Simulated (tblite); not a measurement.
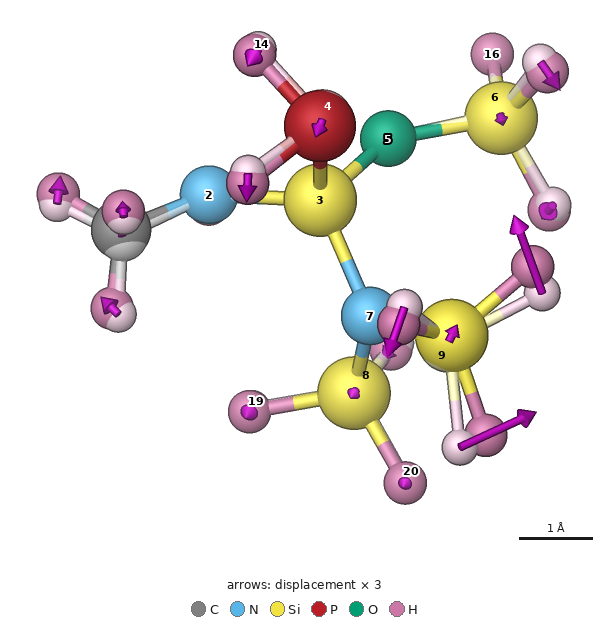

A relaxation of CH₁₅N₂OPSi₄. The starting structure is drawn faded, the final one solid; purple arrows show the displacements, 3 times their true length. The two geometries are superimposed by the best rigid fit.

A ball-and-stick model, seen face on.

These are results of GFN2-xTB geometry optimisation, gas phase (tblite 0.8.0), not measurements. 

Q: Which element moves most?

A: Hydrogen: up to 0.43 Å, against 0.10 Å for phosphorus.

Q: Describe the change and its energy.

A: Over 96 geometry steps the energy falls by 0.026 eV. An H atom moves most after the best rigid fit: 0.43 Å. Largest moves by element: H 0.43 Å, P 0.10 Å, C 0.10 Å, Si 0.09 Å, O 0.02 Å, N 0.02 Å. Near-neighbour distances that change, for instance: H–N 0.993 → 1.009 Å, H–Si 1.446 → 1.460 Å, C–N 1.457 → 1.443 Å, C–H 1.084 → 1.096 Å. Bond angles that change, for instance: P–Si–N 111.4° → 109.3°, Si–N–Si 120.1° → 118.0°. Cost: 2.2 s on 1 thread of Intel(R) Xeon(R) Platinum 8488C, with other jobs on the host.
